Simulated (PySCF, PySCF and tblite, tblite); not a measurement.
# C₆H₉NOS: telling isomers apart by computed NMR, part 3 of 4

PySCF and tblite. Atoms count from 0. The steps go on from the part before.

### 10 GFN2-xTB relaxation, isomer C, conformer 1

Job settings and geometry (Å):

```
{"job": {"xc": "GFN2-xTB", "basis": "xTB", "kind": "relax"}, "charge": 0, "multiplicity": 1}
N      2.411300    -0.039800     2.170300
C      1.971900     0.210000     1.109000
C      1.427300     0.497500    -0.202300
C      0.806300    -0.717200    -0.891600
C     -0.414300    -1.305400    -0.158200
C     -1.535600    -0.279700    -0.002100
C     -1.087300     0.941300     0.791600
S      0.234600     1.872600    -0.040200
O     -0.254100     2.220400    -1.417400
H      2.220000     0.881500    -0.838800
H      0.513900    -0.466500    -1.911300
H      1.562200    -1.516300    -0.966200
H     -0.127600    -1.695700     0.825900
H     -0.788800    -2.156800    -0.744200
H     -2.375400    -0.746500     0.519600
H     -1.902300     0.025300    -0.974700
H     -1.929300     1.629300     0.924400
H     -0.741600     0.652400     1.794500
```

Standard output:

```text
step      E/eV     max force
  0    -751.58880    3.704
  1    -751.40840   11.447
  2    -751.74167    1.379
  3    -751.76252    0.771
  4    -751.77421    0.331
  5    -751.78152    0.312
  6    -751.78583    0.263
  7    -751.78939    0.203
  8    -751.79180    0.159
  9    -751.79473    0.214
 10    -751.79852    0.291
 11    -751.80379    0.380
 12    -751.80957    0.351
 13    -751.81501    0.207
 14    -751.81966    0.223
 15    -751.82321    0.176
 16    -751.82562    0.151
 17    -751.82730    0.101
 18    -751.82863    0.112
 19    -751.82984    0.113
 20    -751.83085    0.087
 21    -751.83153    0.055
 22    -751.83202    0.055
 23    -751.83246    0.067
 24    -751.83287    0.048
 25    -751.83325    0.051
 26    -751.83362    0.048
 27    -751.83405    0.057
 28    -751.83451    0.056
 29    -751.83493    0.052
 30    -751.83533    0.063
 31    -751.83578    0.061
 32    -751.83629    0.062
 33    -751.83676    0.054
 34    -751.83710    0.053
 35    -751.83735    0.042
 36    -751.83757    0.039
 37    -751.83757    0.038
 38    -751.83768    0.023
 39    -751.83784    0.025
 40    -751.83788    0.061
 41    -751.83801    0.045
 42    -751.83812    0.025
 43    -751.83820    0.031
 44    -751.83827    0.030
 45    -751.83838    0.025
 46    -751.83845    0.022
 47    -751.83850    0.020
 48    -751.83854    0.016
 49    -751.83859    0.016
 50    -751.83864    0.015
 51    -751.83867    0.014
 52    -751.83870    0.013
 53    -751.83873    0.011
 54    -751.83875    0.011
 55    -751.83877    0.011
 56    -751.83879    0.012
 57    -751.83882    0.012
 58    -751.83884    0.012
 59    -751.83887    0.018
 60    -751.83890    0.022
 61    -751.83893    0.019
 62    -751.83894    0.011
 63    -751.83896    0.007
 64    -751.83897    0.009
 65    -751.83897    0.010
 66    -751.83898    0.007
 67    -751.83898    0.004
 68    -751.83899    0.004
```

Gain 0.250 eV; displacement 0.12 Å root mean square.

**GFN2-xTB relaxation, isomer C, conformer 2**

Job settings and geometry (Å):

```
{"job": {"xc": "GFN2-xTB", "basis": "xTB", "kind": "relax"}, "charge": 0, "multiplicity": 1}
N      3.801900     0.690400     0.239300
C      2.654600     0.602500    -0.002400
C      1.244900     0.396000    -0.297400
C      0.830600    -1.042000    -0.026200
C     -0.630600    -1.336400    -0.356400
C     -1.601000    -0.441200     0.406300
C     -1.345200     1.037400     0.139200
S      0.294200     1.550200     0.761600
O      0.523900     2.936900     0.254600
H      1.033600     0.658000    -1.342200
H      1.461800    -1.730900    -0.604400
H      1.002400    -1.303400     1.039500
H     -0.858800    -2.382900    -0.130400
H     -0.780100    -1.201100    -1.444100
H     -1.518000    -0.644100     1.484300
H     -2.624200    -0.688100     0.124500
H     -1.407000     1.267500    -0.922500
H     -2.091700     1.637600     0.665200
```

Standard output:

```text
step      E/eV     max force
  0    -751.53331    3.868
  1    -751.30207   12.184
  2    -751.67266    1.316
  3    -751.69023    0.634
  4    -751.69952    0.314
  5    -751.70576    0.346
  6    -751.70933    0.250
  7    -751.71160    0.178
  8    -751.71275    0.100
  9    -751.71363    0.097
 10    -751.71436    0.086
 11    -751.71504    0.093
 12    -751.71554    0.067
 13    -751.71596    0.071
 14    -751.71640    0.062
 15    -751.71686    0.069
 16    -751.71729    0.063
 17    -751.71766    0.046
 18    -751.71800    0.052
 19    -751.71834    0.051
 20    -751.71867    0.056
 21    -751.71894    0.043
 22    -751.71912    0.039
 23    -751.71912    0.039
 24    -751.71918    0.027
 25    -751.71923    0.150
 26    -751.71932    0.061
 27    -751.71936    0.027
 28    -751.71940    0.018
 29    -751.71946    0.035
 30    -751.71949    0.027
 31    -751.71952    0.018
 32    -751.71955    0.025
 33    -751.71958    0.025
 34    -751.71961    0.015
 35    -751.71964    0.011
 36    -751.71966    0.014
 37    -751.71967    0.014
 38    -751.71968    0.009
 39    -751.71970    0.009
 40    -751.71971    0.013
 41    -751.71973    0.016
 42    -751.71974    0.013
 43    -751.71976    0.012
 44    -751.71977    0.014
 45    -751.71979    0.013
 46    -751.71981    0.010
 47    -751.71982    0.009
 48    -751.71982    0.008
 49    -751.71983    0.009
 50    -751.71984    0.007
 51    -751.71985    0.008
 52    -751.71985    0.006
 53    -751.71986    0.006
 54    -751.71986    0.005
 55    -751.71987    0.006
 56    -751.71987    0.007
 57    -751.71988    0.007
 58    -751.71989    0.008
 59    -751.71989    0.008
 60    -751.71990    0.008
 61    -751.71991    0.007
 62    -751.71992    0.005
 63    -751.71992    0.006
 64    -751.71992    0.004
 65    -751.71993    0.003
```

Gain 0.187 eV; displacement 0.05 Å root mean square.

### 11 Shieldings, isomer C, conformer 1: PBE0/pcSseg-1 in acetonitrile

Job settings and geometry (Å):

```
{"job": {"xc": "PBE0", "basis": "pcSseg-1", "solvent": "acetonitrile", "kind": "nmr", "pop": false}, "charge": 0, "multiplicity": 1}
N      2.164579    -0.064789     2.214853
C      1.857841     0.166047     1.135580
C      1.443731     0.464375    -0.194954
C      0.792666    -0.703485    -0.927282
C     -0.380380    -1.290473    -0.145891
C     -1.505643    -0.272267     0.019565
C     -1.059740     0.934377     0.820550
S      0.199672     1.894172    -0.130700
O     -0.310767     1.984378    -1.495848
H      2.287880     0.863406    -0.765228
H      0.438509    -0.325089    -1.890351
H      1.541298    -1.476903    -1.117094
H     -0.038250    -1.627413     0.836591
H     -0.760921    -2.160660    -0.683822
H     -2.360321    -0.741905     0.511257
H     -1.830804     0.074542    -0.965310
H     -1.887420     1.620828     0.996055
H     -0.600690     0.667176     1.770373
```

Standard output:

```text
coarse grid: 15872 points
cycle   1  E = -761.3228599361  dE =  1.571e+00  |g| = 9.252e-01  |ddm| = 4.083e+00
cycle   2  E = -760.7208983976  dE =  6.020e-01  |g| = 1.944e+00  |ddm| = 3.157e+00
cycle   3  E = -761.4821299437  dE = -7.612e-01  |g| = 1.964e-01  |ddm| = 2.509e+00
cycle   4  E = -761.4897793110  dE = -7.649e-03  |g| = 9.064e-02  |ddm| = 2.809e-01
cycle   5  E = -761.4917102709  dE = -1.931e-03  |g| = 2.118e-02  |ddm| = 1.011e-01
cycle   6  E = -761.4917774296  dE = -6.716e-05  |g| = 1.163e-02  |ddm| = 2.427e-02
cycle   7  E = -761.4918043784  dE = -2.695e-05  |g| = 1.981e-03  |ddm| = 9.062e-03
cycle   8  E = -761.4918052215  dE = -8.431e-07  |g| = 5.094e-04  |ddm| = 1.950e-03
final grid: 149544 points
cycle   9  E = -761.5598196073  dE = -6.305e-05  |g| = 1.074e-02  |ddm| = 4.788e-02
cycle  10  E = -761.5597875142  dE =  3.209e-05  |g| = 1.632e-02  |ddm| = 2.929e-02
cycle  11  E = -761.5598458852  dE = -5.837e-05  |g| = 2.590e-03  |ddm| = 1.880e-02
cycle  12  E = -761.5598471195  dE = -1.234e-06  |g| = 4.473e-04  |ddm| = 2.580e-03
cycle  13  E = -761.5598471480  dE = -2.849e-08  |g| = 2.555e-04  |ddm| = 4.781e-04
cycle  14  E = -761.5598471605  dE = -1.249e-08  |g| = 9.239e-05  |ddm| = 2.207e-04
cycle  15  E = -761.5598471622  dE = -1.750e-09  |g| = 1.597e-05  |ddm| = 8.755e-05
cycle  16  E = -761.5598471623  dE = -5.866e-11  |g| = 2.794e-06  |ddm| = 1.840e-05
converged SCF energy = -761.5598471623

GIAO shielding tensors (ppm)
atom      isotropic    diamagn.    paramagn.     s11        s22        s33       span
  0 N      -30.241     341.827    -372.068   -186.916   -176.802    272.994    459.910
  1 C       60.405     261.178    -200.773    -55.562    -54.644    291.422    346.984
  2 C      139.333     256.540    -117.208    118.060    136.590    163.347     45.287
  3 C      165.247     247.168     -81.921    154.930    157.960    182.851     27.921
  4 C      161.449     248.156     -86.707    155.733    164.219    164.397      8.664
  5 C      169.252     248.357     -79.105    154.644    162.142    190.971     36.327
  6 C      134.846     254.758    -119.912    114.229    130.524    159.786     45.557
  7 S      195.017    1052.079    -857.062     13.686    127.167    444.197    430.511
  8 O      288.140     400.715    -112.575     72.963    299.472    491.986    419.023
  9 H       27.934      28.854      -0.920     24.049     25.791     33.962      9.914
 10 H       29.027      30.734      -1.707     25.287     27.985     33.808      8.521
 11 H       29.546      29.305       0.241     23.967     27.045     37.625     13.658
 12 H       29.807      31.694      -1.887     26.432     28.348     34.640      8.208
 13 H       29.931      29.820       0.111     24.812     27.438     37.544     12.733
 14 H       29.829      29.585       0.245     24.091     27.172     38.224     14.133
 15 H       29.208      30.844      -1.636     25.469     28.266     33.890      8.421
 16 H       28.626      29.632      -1.006     24.089     26.699     35.091     11.002
 17 H       28.679      31.963      -3.283     25.469     27.978     32.591      7.122
```

Wall time 32 s (1 thread of INTEL XEON PLATINUM 8581C at 2.10GHz, shared host); peak memory 1.1 GiB.

Key values: HOMO -7.16 eV, LUMO -0.31 eV; dipole 2.24 D.

### 12 Shieldings, isomer C, conformer 2: PBE0/pcSseg-1 in acetonitrile

Job settings and geometry (Å):

```
{"job": {"xc": "PBE0", "basis": "pcSseg-1", "solvent": "acetonitrile", "kind": "nmr", "pop": false}, "charge": 0, "multiplicity": 1}
N      3.749982     0.717617     0.187074
C      2.639498     0.573885    -0.046898
C      1.247151     0.367460    -0.310701
C      0.825583    -1.063566     0.005707
C     -0.626749    -1.325951    -0.380645
C     -1.592579    -0.445243     0.407355
C     -1.353966     1.026943     0.136883
S      0.289967     1.551084     0.811875
O      0.518261     2.885713     0.276436
H      1.021274     0.659670    -1.339494
H      1.477878    -1.758214    -0.530674
H      0.961930    -1.241334     1.075560
H     -0.858223    -2.375392    -0.191011
H     -0.759287    -1.146418    -1.450515
H     -1.472159    -0.636444     1.476359
H     -2.619543    -0.703038     0.137850
H     -1.372113     1.267774    -0.925280
H     -2.085663     1.651771     0.648461
```

Standard output:

```text
coarse grid: 15872 points
cycle   1  E = -761.3181522849  dE =  1.558e+00  |g| = 9.354e-01  |ddm| = 4.105e+00
cycle   2  E = -760.7220601835  dE =  5.961e-01  |g| = 1.942e+00  |ddm| = 2.969e+00
cycle   3  E = -761.4801874310  dE = -7.581e-01  |g| = 1.973e-01  |ddm| = 2.323e+00
cycle   4  E = -761.4880334390  dE = -7.846e-03  |g| = 8.913e-02  |ddm| = 2.599e-01
cycle   5  E = -761.4899334692  dE = -1.900e-03  |g| = 1.828e-02  |ddm| = 9.477e-02
cycle   6  E = -761.4899858489  dE = -5.238e-05  |g| = 9.857e-03  |ddm| = 2.177e-02
cycle   7  E = -761.4900044191  dE = -1.857e-05  |g| = 2.384e-03  |ddm| = 8.644e-03
cycle   8  E = -761.4900056708  dE = -1.252e-06  |g| = 4.078e-04  |ddm| = 2.315e-03
final grid: 149544 points
cycle   9  E = -761.5577806675  dE = -4.700e-05  |g| = 1.108e-02  |ddm| = 4.115e-02
cycle  10  E = -761.5577412754  dE =  3.939e-05  |g| = 1.761e-02  |ddm| = 2.848e-02
cycle  11  E = -761.5578081426  dE = -6.687e-05  |g| = 2.591e-03  |ddm| = 1.862e-02
cycle  12  E = -761.5578094183  dE = -1.276e-06  |g| = 4.317e-04  |ddm| = 2.410e-03
cycle  13  E = -761.5578094440  dE = -2.565e-08  |g| = 2.642e-04  |ddm| = 4.955e-04
cycle  14  E = -761.5578094578  dE = -1.384e-08  |g| = 7.852e-05  |ddm| = 2.283e-04
cycle  15  E = -761.5578094591  dE = -1.271e-09  |g| = 1.393e-05  |ddm| = 7.219e-05
cycle  16  E = -761.5578094591  dE = -4.184e-11  |g| = 2.669e-06  |ddm| = 1.613e-05
converged SCF energy = -761.5578094591

GIAO shielding tensors (ppm)
atom      isotropic    diamagn.    paramagn.     s11        s22        s33       span
  0 N      -20.233     342.007    -362.240   -179.892   -167.123    286.317    466.209
  1 C       58.018     258.476    -200.458    -60.920    -56.572    291.545    352.465
  2 C      127.800     253.089    -125.289     99.898    126.832    156.669     56.772
  3 C      155.458     247.648     -92.189    142.631    151.714    172.030     29.399
  4 C      157.602     246.594     -88.993    153.661    157.608    161.535      7.874
  5 C      160.683     248.357     -87.673    151.482    155.702    174.867     23.386
  6 C      121.771     252.847    -131.076     85.167    121.012    159.133     73.965
  7 S      133.681    1051.652    -917.971    -59.418     53.693    406.770    466.188
  8 O      263.852     395.973    -132.121     69.909    282.252    439.395    369.486
  9 H       28.167      30.060      -1.893     24.500     29.369     30.632      6.132
 10 H       29.266      29.274      -0.008     23.514     28.421     35.863     12.349
 11 H       29.987      30.016      -0.028     26.532     28.852     34.577      8.045
 12 H       29.790      29.073       0.717     24.727     27.613     37.032     12.305
 13 H       30.144      30.282      -0.138     26.525     28.034     35.874      9.349
 14 H       30.052      29.682       0.370     26.646     28.092     35.417      8.771
 15 H       29.541      28.429       1.112     23.938     27.287     37.397     13.459
 16 H       28.657      30.788      -2.131     26.376     27.120     32.476      6.100
 17 H       28.016      29.252      -1.236     24.491     26.905     32.653      8.162
```

Wall time 31 s (1 thread of INTEL XEON PLATINUM 8581C at 2.10GHz, shared host); peak memory 1.1 GiB.

In short: HOMO -7.14 eV, LUMO -0.36 eV; dipole 8.96 D.

### 13 Averages, isomer C: properties at PBE0/pcSseg-1 in acetonitrile

Job settings and geometry (Å):

```
{"job": {"study": "conf", "smiles": "N#C[C@H]1CCCC[S@@]1=O", "search": {"seed": 5596, "n_embed": 60, "ff_keep": 14, "window": 2.5, "nmax": 4, "temps": [250, 298.15, 350], "t_ref": 298.15, "order": 0.001}, "level": {"nmr": {"xc": "PBE0", "basis": "pcSseg-1", "solvent": "acetonitrile"}}, "kind": "conf"}, "charge": 0, "multiplicity": 1}
N      2.164579    -0.064789     2.214853
C      1.857841     0.166047     1.135580
C      1.443731     0.464375    -0.194954
C      0.792666    -0.703485    -0.927282
C     -0.380380    -1.290473    -0.145891
C     -1.505643    -0.272267     0.019565
C     -1.059740     0.934377     0.820550
S      0.199672     1.894172    -0.130700
O     -0.310767     1.984378    -1.495848
H      2.287880     0.863406    -0.765228
H      0.438509    -0.325089    -1.890351
H      1.541298    -1.476903    -1.117094
H     -0.038250    -1.627413     0.836591
H     -0.760921    -2.160660    -0.683822
H     -2.360321    -0.741905     0.511257
H     -1.830804     0.074542    -0.965310
H     -1.887420     1.620828     0.996055
H     -0.600690     0.667176     1.770373
```

Standard output:

```text
conformer  sym    E(xTB)   E(DFT)   G(298.15 K)  weight  dipole/D
    1     C1      0.000    0.000    0.000   0.9336    2.236
    2     C1      2.746    1.985    1.566   0.0664    8.962

mean shielding (ppm) by class
class atoms           250 K   298.15 K      350 K
  0 N  0            -29.861    -29.577    -29.235
  1 C  1             60.314     60.247     60.165
  2 C  2            138.895    138.567    138.173
  3 C  3            164.875    164.597    164.263
  4 C  4            161.303    161.194    161.063
  5 C  5            168.927    168.683    168.391
  6 C  6             134.35    133.978    133.532
  7 S  7            192.688    190.944    188.852
  8 O  8            287.218    286.528    285.699
  9 H  9             27.943      27.95     27.958
 10 H  10            29.036     29.043     29.051
 11 H  11            29.562     29.575      29.59
 12 H  12            29.806     29.806     29.805
 13 H  13            29.939     29.945     29.953
 14 H  14            29.838     29.844     29.852
 15 H  15            29.221      29.23     29.242
 16 H  16            28.627     28.628     28.629
 17 H  17            28.654     28.635     28.613
```

The search (ETKDG and KDG, MMFF94s, GFN2-xTB) embedded 60 structures, kept 6 distinct ones after the force field and 3 after xTB; 2 were carried on (window 2.5 kcal/mol at the search's own energies). Energies: PBE0/pcSseg-1 in acetonitrile with D3(BJ).

Conformer by conformer (298 K):

```csv
no.,group,mirror pair,ΔE xTB,ΔE DFT,ΔG,weight (%),μ (D),"A, B, C (GHz)"
1,C1,no,0.00,0.00,0.00,93.4,2.24,"1.88, 1.40, 1.16"
2,C1,no,2.75,1.99,1.57,6.6,8.96,"2.01, 1.32, 0.86"
```

Energies in kcal/mol. ΔG holds xTB vibrations and rotation, symmetry numbers and mirror pairs.

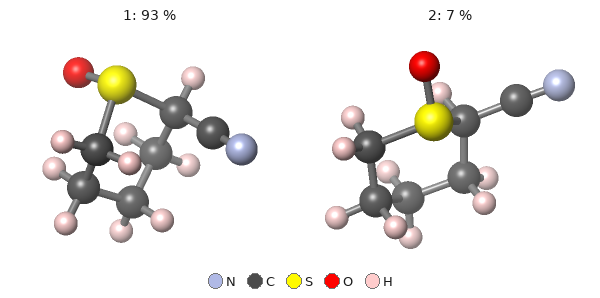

The conformers with their weights.

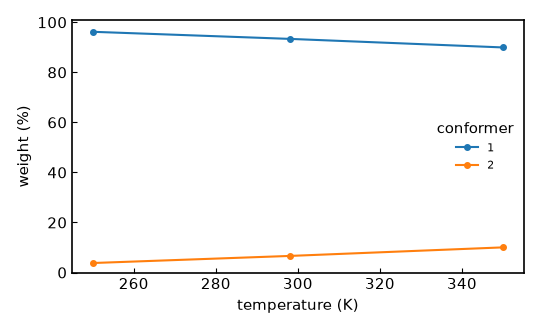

Weights against temperature.

How the weights hang on the way they are made:

```csv
scheme,1,2,mean μ (D)
DFT free energy,93,7,2.68
"DFT energy, symmetry counted",97,3,2.46
DFT energy alone,97,3,2.46
"xTB energy, symmetry counted",99,1,2.30
xTB free energy,98,2,2.37
lowest conformer only,100,0,2.24
equal weights,50,50,5.60
conformers found from three starts alone,100,0,2.24
```

Shifts against references run at the same level (¹⁵N NH3 270.6, ¹H TMS 31.69, ¹³C TMS 187.9, ¹⁷O H2O 344.2 ppm of shielding), by class of atoms, at 298 K:

```csv
atoms,environment,no. 1,no. 2,average
C1,nitrile carbon,127.5,129.8,127.6
C6,sp3 CH2 bonded to S,53.0,66.1,53.9
C2,"sp3 CH bonded to S, α to a nitrile",48.5,60.1,49.3
C4,sp3 CH2 in a ring,26.4,30.3,26.7
C3,sp3 CH2 in a ring,22.6,32.4,23.3
C5,sp3 CH2 in a ring,18.6,27.2,19.2
H9,"hydrogen on an sp3 CH bonded to S, α to a nitrile",3.76,3.52,3.74
H16,hydrogen on an sp3 CH2 bonded to S,3.06,3.03,3.06
H17,hydrogen on an sp3 CH2 bonded to S,3.01,3.67,3.05
H10,hydrogen on an sp3 CH2 in a ring,2.66,2.42,2.65
H15,hydrogen on an sp3 CH2 in a ring,2.48,2.15,2.46
H11,hydrogen on an sp3 CH2 in a ring,2.14,1.70,2.12
H12,hydrogen on an sp3 CH2 in a ring,1.88,1.90,1.88
H14,hydrogen on an sp3 CH2 in a ring,1.86,1.64,1.85
H13,hydrogen on an sp3 CH2 in a ring,1.76,1.55,1.75
N0,nitrile nitrogen,300.8,290.8,300.1
S7,sulfoxide sulfur,195 (σ),134 (σ),191 (σ)
O8,S=O oxygen,56.0,80.3,57.6
```

Effective distances for nuclear Overhauser effects, ⟨r⁻⁶⟩^(−1/6) as a mean over all pairs of two classes, so longer than the nearest pair where a class holds remote atoms (Å): H10···H11 1.77; H12···H13 1.77; H14···H15 1.77; H16···H17 1.78; H11···H13 2.46; H13···H14 2.47; H9···H10 2.48; H14···H16 2.48.

(Continued in part 4 of 4.)

Hardware for the timed runs behind this: one thread of Intel Xeon Platinum 8581C. The machines were shared with other jobs.
